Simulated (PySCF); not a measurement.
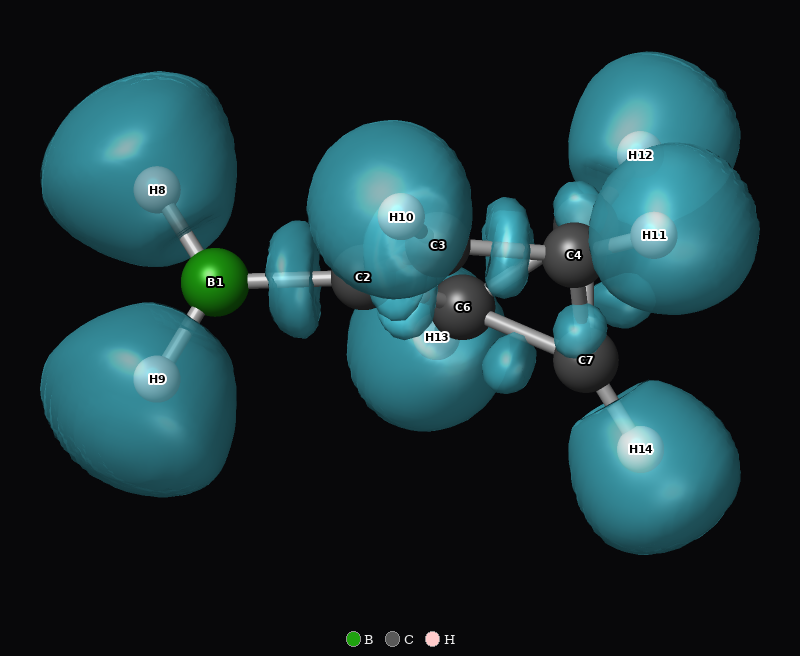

Figure. C6H7B (charge +1, doublet). Isosurface of the ELF at 0.85 (cyan), seen from one side. Only the valence region is drawn (cores and ρ < 0.01 e/Å³ removed).

Geometry: GFN2-xTB.

Theory: UKS B3LYP, pcH-1 on B C H, non-relativistic, mean-field spin-orbit, GIAO in PySCF.

```xyz
14

B     2.2263    0.1555    0.8865
C     0.8079   -0.0476    0.3807
C    -0.0713   -1.1087    0.5924
C    -1.2931   -0.8134   -0.1098
C    -0.9384    0.0677   -1.3243
C     0.0422    0.8744   -0.4747
C    -1.4464    0.7190   -0.1677
H     3.1408   -0.2237    0.2668
H     2.4292    0.7094    1.8948
H     0.1174   -1.9935    1.1731
H    -2.1493   -1.4672   -0.1182
H    -1.0969   -0.0604   -2.3731
H     0.4460    1.8106   -0.8230
H    -2.2151    1.3775    0.1743
```

**Where are the electrons localised?**

At this value the surface marks out one region between bonded B–C atoms (shared pairs), eight regions between bonded C–C atoms (shared pairs) and seven regions around hydrogen nuclei.

Values along some short contacts:
C–C (1.39 Å): the ELF peaks at about 0.95 between the atoms: a covalent bond. C–B (1.52 Å): the ELF peaks at about 1 between the atoms (localised, covalent bonding).

Run time: the PySCF run behind this (14 atoms in its input) needed 48 s (wall time) on one thread of Arm Neoverse V2, with a peak memory of 0.93 GiB. The host was shared, so the time is rough.
